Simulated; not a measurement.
**Bi: single-point calculation**

System: Bi (Im-3m, 1 atom in the cell).
Method: DFT PBE, scalar-relativistic, plane waves, PAW, no spin polarisation.

The structure was built on a prototype by a generator; it need not be a known phase.

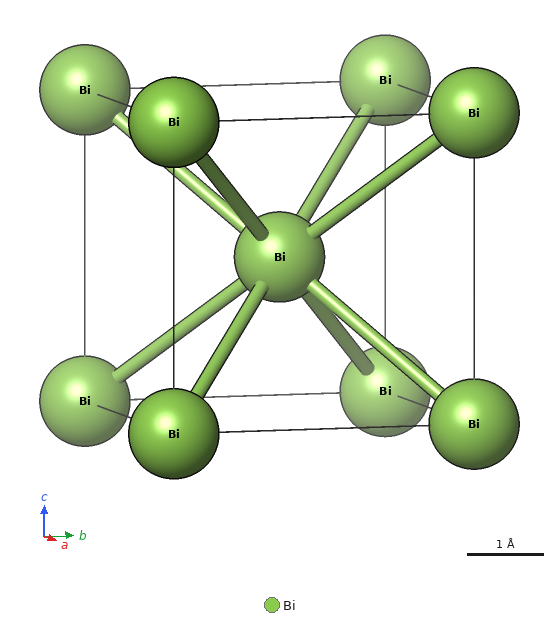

Fig. 1: The structure (ball-and-stick view of the cell 2 times as large as that of the calculation, set on its symmetry axes, seen slightly off an axis). Near neighbours in the crystal (not all of them lie inside the picture): Bi has 8 Bi at 3.58 Å.

## Key numbers

| quantity | value |
| --- | --- |
| outcome | converged |
| space group (tolerance 0.01 Å) | Im-3m (229) |
| electrons treated | 15 |
| free energy | −12396.3399 eV |
| Fermi energy | 9.545 eV |
| gap on the k-point mesh | none (metallic) |
| pressure | −4.50 GPa |
| largest force (length of the vector) | under 0.001 eV/Å |
| hardware | 2 threads of an x86-64 CPU, shared host |
| peak memory | 0.37 GiB |

## Remarks

Spin–orbit coupling is left out, which matters for Bi.

## The input
```yaml
crystal:
  lattice:
    - [-2.0681922341, 2.0681922341, 2.0681922341]
    - [2.0681922341, -2.0681922341, 2.0681922341]
    - [2.0681922341, 2.0681922341, -2.0681922341]
  atoms:
    - { symbol: Bi, position: [0.0, 0.0, 0.0] }
basis:
  ecutwfc: 420
  ecutrho_ratio: 4
kpoints:
  mp_grid: { grid: [6, 6, 6] }
hamiltonian:
  xc: pbe
scf:
  occupations: { method: gaussian, width: 0.05 }
output:
  forces: true
  stress: true
  eigenvalues: true
```

## Log
```
Engine: dft, x86_64-unknown-linux-gnu
Pseudopotentials: kind: paw
Pseudopotential: Bi, paw, valence charge 15, recommended cutoff 420 eV (normal), Bi.paw
Functional definition: PBE
  parameter kappa = 0.804
  parameter beta = 0.06672455060314922
  exchange = pbe_x(kappa = kappa, mu = beta*pi^2/3)
  correlation = pbe_c(beta = beta)
Crystal: 1 atoms, lattice volume = 35.386 Å³
Basis set: ecut = 420 eV, 675 PW (Γ), exchange–correlation on 48×48×48 points (8 copies of the dense FFT grid, shifted against one another)
Bands: 12, of which v1, the nominal top of the filled ones, is band 8 counted from 1 (7 counted from 0)
Symmetry: 48 space group operations
Space group: Im-3m (ITA 229), of the structure as read, at distance tolerance 3.3e-5 Å
k-points: 16 of 216
Non-local potential: Bi, projectors of the file, l = 0: 2, l = 1: 2, l = 2: 2, l = 3: 2
PAW form: soft (Blöchl's): semilocal exchange-correlation on the pseudo side does not see the compensation charge
PAW one-centre angular grid: Bi, 590 points (default); XC on 64 Gauss nodes
Initial density: superposition of atomic densities (neutral atoms: chi_scale 0, normalization atom), corrected by the library's trained network
Initial wavefunctions: pseudopotential atomic-orbital guess
Functional: x = pbe(κ = 0.804, μ = 0.2195149727645171), c = pbe(β = 0.06672455060314922)
SCF iter   1: F=—  HF=-12396.340254 eV  |F-HF|=—  |Δ(HF+E_count)|=         —  Δρ=8.84e-4  dr2=1.97e-4  ethr=1.77e-3  ⟨swp⟩=5.9  Hψ=1129  notcnv=0
preconditioner: auto → none  [insulator: Δε(μ)=0.069 eV  Ē_g=23.577 eV  σ=0.050 eV  W_gap=0.66  n_scr=12 (ndim 8)  ℏωp=24.2 eV  f_vac=0.000  D(μ)=3.40/eV (n_scr^D=42)  ε∞_Penn≈2.1]
SCF iter   2: F=—  HF=-12396.339827 eV  |F-HF|=—  |Δ(HF+E_count)|=   4.27e-4  Δρ=4.99e-4  dr2=3.35e-5  ethr=1.31e-6  ⟨swp⟩=2.4  Hψ=466  notcnv=0  defer=6
SCF iter   3: F=—  HF=-12396.339846 eV  |F-HF|=—  |Δ(HF+E_count)|=   1.97e-5  Δρ=2.69e-4  dr2=8.14e-6  ethr=2.24e-7  ⟨swp⟩=2.9  Hψ=322  notcnv=0  defer=6
SCF iter   4: F=—  HF=-12396.339871 eV  |F-HF|=—  |Δ(HF+E_count)|=   2.45e-5  Δρ=5.80e-5  dr2=6.59e-7  ethr=5.43e-8  ⟨swp⟩=2.0  Hψ=289  notcnv=0  defer=6
iter 5 did not close the SCF: its close was put off for the readings that it lacked (scf_convergence_deferred on its scf_iter line)
SCF iter   5: F=-12396.339870 eV  HF=-12396.339870 eV  |F-HF|=9.01e-8  |Δ(HF+E_count)|=   3.24e-7  Δρ=2.17e-5  dr2=9.03e-8  ethr=4.39e-9  ⟨swp⟩=2.3  Hψ=276  notcnv=0  defer=6
SCF iter   6: F=-12396.339870 eV  HF=-12396.339870 eV  |F-HF|=1.44e-9  |Δ(HF+E_count)|=   4.92e-8  Δρ=3.01e-6  dr2=1.49e-9  ethr=6.02e-10  ⟨swp⟩=6.4  Hψ=948  notcnv=0
SCF 1 converged in 6 iterations: F = -12396.339870 eV  dr2 = 1.49e-9
  greatest PAW one-centre occupation: 0.988 electrons in one spin orbital (limit 2), on the Bi atom at site 0 (counted from 0), in its partial waves of l = 2
```

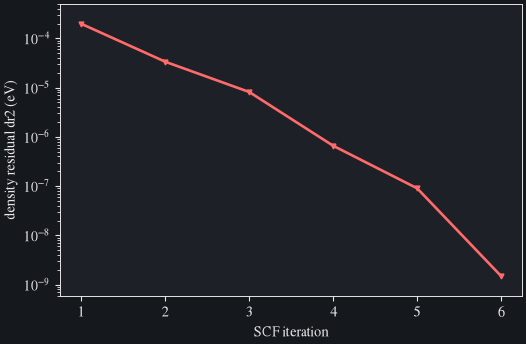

Fig. 2: Convergence of the self-consistent field: density residual dr2 against the SCF iteration. The residual falls at every step.

```
SCF converged after 6 iterations
Free energy (F): -12396.339870 eV
Harris-Foulkes:  -12396.339870 eV  (|F-HF|=1.44e-9)
Internal energy: -12396.335594 eV  (E = F + TS)
E sigma→0 (E₀):  -12396.337732 eV
Entropy (-TS):   -0.004276 eV (-4.276 meV/atom)
Fermi energy:    9.545442 eV
--- Per-component energies (eV) ---
  E_band       = -109.771891
  E_kinetic    = 300.310322
  E_local      = -1494.686385  (includes V_loc(G=0)·N_el)
  E_nonlocal   = 559.837109
  E_hartree    = 476.991468
  E_xc         = -150.461843
  E_vxc        = -143.102257  (∫ρ·V_xc dr)
  E_paw        = -10663.068322  (= ΣΔE_a)
  E_vpaw       = -286.111957  (= ΣTr[D̂ρ^β])
  E_aug_tail   = -0.000430  (compensation charges beyond the density's cutoff)
  E_ewald      = -1425.257514
  E_smearing   = -0.004276  (= −TS)
  E_closure    = -0.000000  (closes the sum)
  Σ components = -12396.339870   (vs F -12396.339870, Δ=0.00e0)
--- Forces (eV/Å), atoms counted from 1 ---
  atom   1  Bi    -0.00000000     0.00000000     0.00000000
  max |Σ_I F_I| component: 2.18e-31 eV/Å
--- Stress (GPa, compression-positive) ---
       -4.502547       0.000000       0.000000
        0.000000      -4.502547      -0.000000
        0.000000      -0.000000      -4.502547
  P = ⅓ Tr σ = -4.5025 GPa (-45.025 kbar)
--- Band table (eV; the first three rows and the last of 16) ---
  k-point 0: bands = ["-13.1863", "-13.1863", "-13.1863", "-13.1042", "-13.1042", "-2.9216", "14.0368", "14.0368", "14.0368", "17.4146", "20.1796", "20.1796"]
  k-point 1: bands = ["-13.1923", "-13.1753", "-13.1524", "-13.1108", "-13.1056", "-2.5015", "10.9307", "13.0408", "13.7384", "17.3932", "18.5151", "19.7868"]
  k-point 2: bands = ["-13.2044", "-13.1642", "-13.1140", "-13.1085", "-13.0837", "-1.3880", "7.2004", "11.6607", "13.1378", "15.8382", "17.4024", "20.5052"]
  k-point 15: bands = ["-13.1898", "-13.1898", "-13.0613", "-13.0613", "-13.0613", "1.0609", "8.2386", "8.2386", "8.2386", "13.4367", "13.4367", "24.6763"]
```

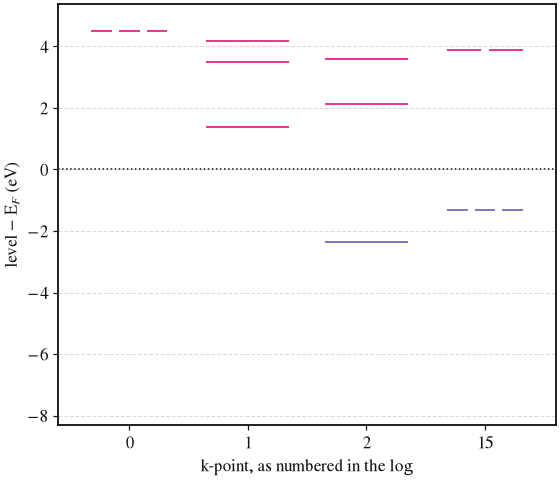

Fig. 3: Kohn–Sham levels near the Fermi level (dotted) at the few k-points that the log prints; levels within 0.02 eV of each other stand side by side. The system is metallic on the full mesh.

Time and hardware: the PBE single point behind this needed 0.31 s on 2 threads (processor not recorded). The program was a development build.
